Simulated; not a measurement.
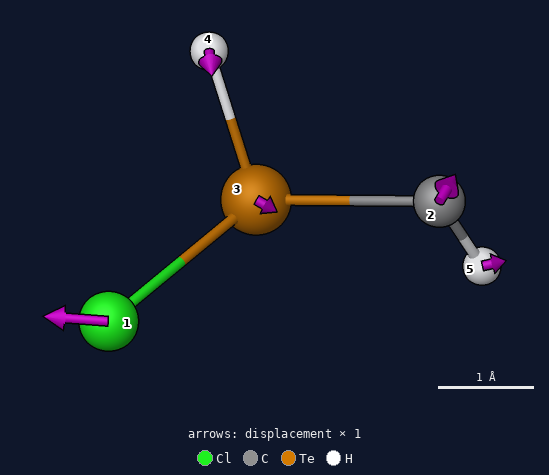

A relaxation of CH₂ClTe (charge −1). The starting structure is drawn; purple arrows show the displacements, at their true length. The two geometries are superimposed by the best rigid fit.

Style: ball-and-stick. Shown at a tilt.

It is one of the separated reactants of a reaction.

Method: RKS PBE-D4/def2-SVPD.

The input:
```yaml
crystal:
  periodic: [false, false, false]
  atoms:
    - {symbol: Cl, position_ang: [-0.553666, -2.493826, -0.179680]}
    - {symbol: C, position_ang: [0.449319, 1.010172, -0.923159]}
    - {symbol: Te, position_ang: [-0.019775, -0.325693, 0.700183]}
    - {symbol: H, position_ang: [1.542473, -0.619465, 1.273926]}
    - {symbol: H, position_ang: [-0.464187, 1.546509, -0.885105]}
basis:
  gaussian: {orbitals: def2-SVPD}
total_charge: -1
hamiltonian: {xc: pbe, dispersion: d4}
relax: {f_tol: 0.03, max_steps: 250}
```

Command:
```bash
dft run in.yaml --threads 2 --pin off --events-out ev --progress --plain --max-ram 4352MiB
```

What happened in the run?

The energy falls by 1.239 eV in 5 accepted moves (6 points after the start). The largest force component goes from 4.8 to 0.026 eV/Å. The line search rejected the trial step at point 5 of the run. Cl1 moves most after the best rigid fit: 0.71 Å. By element the largest moves are Cl 0.71 Å, C 0.44 Å, H 0.34 Å, Te 0.27 Å. Some distances before and after: Cl1–Te3 2.400 → 3.030 Å, C2–Te3 2.154 → 2.030 Å, C2–H5 1.060 → 1.134 Å, Te3–H4 1.690 → 1.695 Å. Among the angles between lasting bonds that change: C2–Te3–H4 99.3° → 95.3°, Te3–C2–H5 95.7° → 99.3°. Groups turn about C2–Te3 by about 30°. The run took 13 s on 2 threads of Arm Neoverse V2, with other jobs on the host.
